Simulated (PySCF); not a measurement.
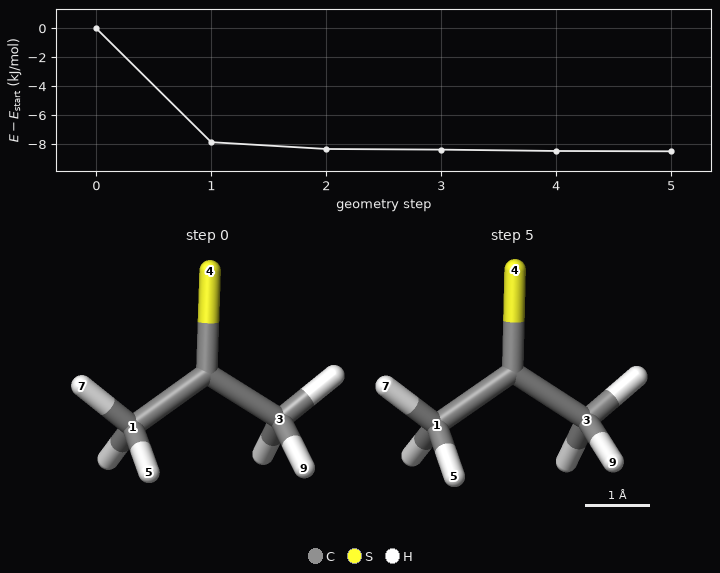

First and last geometry of a relaxation of C3H6S, with the history of the run. Style: stick. Shown at a tilt.

The start comes from GFN2-xTB. Its atoms were then displaced at random by about 0.01 Å.

Computed with PBE0-D3(BJ)/def2-SVP geometry optimisation, gas phase (PySCF). 

**What do the curves and the structures tell?**

It converged. After 5 geometry steps the energy has fallen by 8.49 kJ/mol. The largest move after the best rigid fit is that of an H atom, 0.14 Å. Largest moves by element: H 0.14 Å, S 0.06 Å, C 0.03 Å. Some distances before and after: C–H 1.061 → 1.104 Å, C–C 1.473 → 1.498 Å, C–H 1.082 → 1.104 Å, C–H 1.122 → 1.105 Å. Bond angles that change, for instance: H–C–H 108.9° → 106.2°, H–C–H 107.0° → 109.6°, C–C–H 109.3° → 111.5°. The run took 7.7 s on 1 thread of AMD EPYC 9R45 96-Core Processor (shared host).
